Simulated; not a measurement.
# Cu3Ni: what a guessed cell relaxes into

Where does this trial cell of Cu3Ni go when cell and atoms are let free?

Program: an electronic-structure code. Level of theory: DFT PBE, scalar-relativistic, plane waves, PAW. These are calculated values, not measurements.

## (1) The starting structure

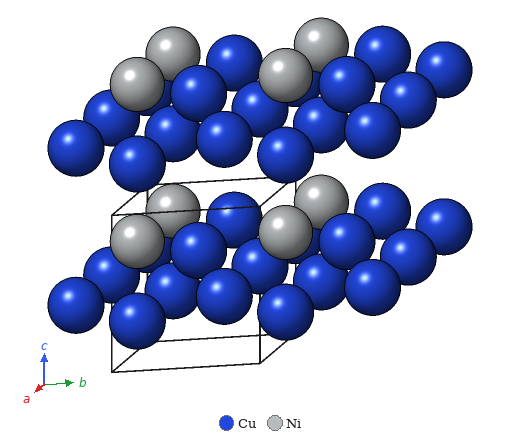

The starting structure, seen slightly off an axis (copper blue, nickel light grey). 2×2×2 cells are drawn. Atoms on the faces are drawn again on the opposite ones.

Structure file:

```
Cu Ni
1.0
     4.04849    0.00000    0.00000
    -2.02425    3.50610    0.00000
     0.00000    0.00000    4.19337
Cu Ni
3 1
Direct
  0.00000 0.00000 0.62053
  0.33333 0.66667 0.80288
  0.66667 0.33333 0.43649
  0.66667 0.33333 0.94359
```

The cell is invented: random cell by space group and Wyckoff sites (P3m1, No. 156). Lengths come from tabulated atomic sizes and are only a guess.

## (2) Probe: one point on a coarse mesh

input.yaml reads:

```yaml
crystal:
  lattice:
    - [4.04849482, 0.0, 0.0]
    - [-2.02424741, 3.50609936, 0.0]
    - [0.0, 0.0, 4.1933705]
  atoms:
    - { symbol: Cu, position: [0.0, 0.0, 0.62052679] }
    - { symbol: Cu, position: [0.33333333, 0.66666667, 0.80288071] }
    - { symbol: Cu, position: [0.66666667, 0.33333333, 0.43649251] }
    - { symbol: Ni, position: [0.66666667, 0.33333333, 0.94358973], spin: 2.0 }
basis:
  ecutwfc: 420
kpoints:
  mp_grid: { grid: [6, 6, 4] }
hamiltonian:
  xc: pbe
scf:
  occupations: { method: gaussian, width: 0.1 }
  lower_state_search: "off"
output:
  forces: true
  stress: true
  eigenvalues: true
  populations: true
magnetization:
  spin_polarized: true
```

The run is started by

```bash
$ dft run input.yaml --threads 4 --pin off --max-ram 8192MiB --backend cpu --events-out ev --progress --plain --runs-dir out
```

The program printed, cut to the lines that bear on the results:

```text
Warning: RAYON_NUM_THREADS=4 ignored (pool sized by the plan → 4); use --threads N
[...]
Pseudopotentials: kind: paw
Pseudopotential: Cu, paw, valence charge 19, recommended cutoff 420 eV (normal), Cu.paw
Pseudopotential: Ni, paw, valence charge 18, recommended cutoff 420 eV (normal), Ni.paw
Functional definition: PBE
[...]
Crystal: 4 atoms, lattice volume = 59.522 Å³
Basis set: ecut = 420 eV, 1191 PW (Γ), exchange–correlation on 60×60×60 points (8 copies of the dense FFT grid, shifted against one another)
Bands: 47, of which v1, the nominal top of the filled ones, is band 38 counted from 1 (37 counted from 0)
Symmetry: 6 space group operations
Space group: P3m1 (ITA 156), of the structure as read, at distance tolerance 3.9e-5 Å
Magnetic group: BNS 156.49 (UNI 1279), of the structure as read, at distance tolerance 3.9e-5 Å
k-points: 24 of 144 (time reversal used)
[...]
WARN: the starting moments were not kept: the SCF closed with an absolute magnetisation of 2.8e-5 μB, where they sum to 2 μB in size (1 site). That is at most 0.1 of that sum. Measured as dr2_m measures the in/out step, that magnetisation stands 9.9e-10 eV from none, at or under the [...]
Free energy (F): -25712.318602 eV
[...]
E sigma→0 (E₀):  -25712.309218 eV
Entropy (-TS):   -0.018768 eV (-4.692 meV/atom)
Fermi energy:    12.069776 eV
[...]
--- Forces (eV/Å), atoms counted from 1 ---
  atom   1  Cu     0.00000000    -0.00000000     0.30685974
  atom   2  Cu    -0.00000000    -0.00000000    -0.04191015
  atom   3  Cu    -0.00000000    -0.00000000     0.23596303
  atom   4  Ni    -0.00000000     0.00000000    -0.50091976
[...]
--- Stress (GPa, compression-positive) ---
       -3.043097       0.000000       0.000000
        0.000000      -3.043097       0.000000
        0.000000       0.000000      23.497199
  P = ⅓ Tr σ = 5.8037 GPa (58.037 kbar)
--- Band table (eV; the first three rows and the last of 48) ---
[...]
--- Löwdin populations: 4 sites ---
  site symbol       q [e]    m [muB]
     0     Cu     18.8109    -0.0000
     1     Cu     18.7835    -0.0000
     2     Cu     18.8646    -0.0000
     3     Ni     17.9810    -0.0000
  spilling = 0.007465 (of n_electrons = 75.000000)
```

Run time: 9.6 s. Hardware: 4 threads of Arm Neoverse V2, shared host; peak memory 0.42 GiB.

Site by site:

| atom | Löwdin electrons |
| --- | --- |
| Cu1 | 18.81 |
| Cu2 | 18.78 |
| Cu3 | 18.86 |
| Ni4 | 17.98 |

The Löwdin counts miss 0.56 of the 75 electrons, which the atomic orbitals do not span, so they are no charges.

Read-out: pressure 5.8 GPa, largest force 0.50 eV/Å, gap on this mesh none (metal). A cheap, loose relaxation comes first.

(Continued in part 2 of 3.)
